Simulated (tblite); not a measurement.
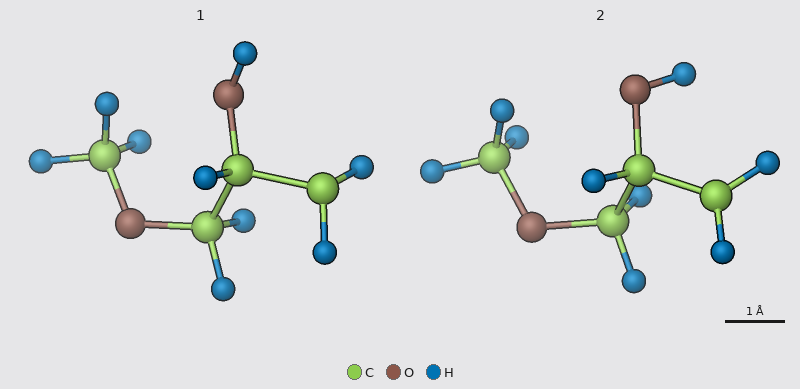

Two geometries of C$_{4}$H$_{9}$O$_{2}$ (multiplicity 2), drawn at one scale. One is the start of a relaxation, the other its converged end. A ball-and-stick model, seen at a tilt.

Method: GFN2-xTB geometry optimisation, gas phase in tblite 0.8.0. 

Question: Which geometry has the lower energy?

Answer: Structure 2 is the relaxed one. After 97 geometry steps the energy has fallen by 19.6 kcal/mol. The largest move after the best rigid fit is that of an H atom, 1.18 Å. By element the largest moves are H 1.18 Å, C 0.28 Å, O 0.20 Å. Among the contacts that change: C–C 1.494 → 1.581 Å, C–H 1.163 → 1.088 Å, C–O 1.342 → 1.411 Å, C–C 1.510 → 1.464 Å. Among the angles between lasting bonds that change: C–C–H 105.5° → 120.1°, H–C–H 101.3° → 109.6°, C–C–H 112.6° → 120.5°. Groups turn about C–O by about 100°. The run took 0.34 s on 1 thread of Arm Neoverse V2, with other jobs on the host.
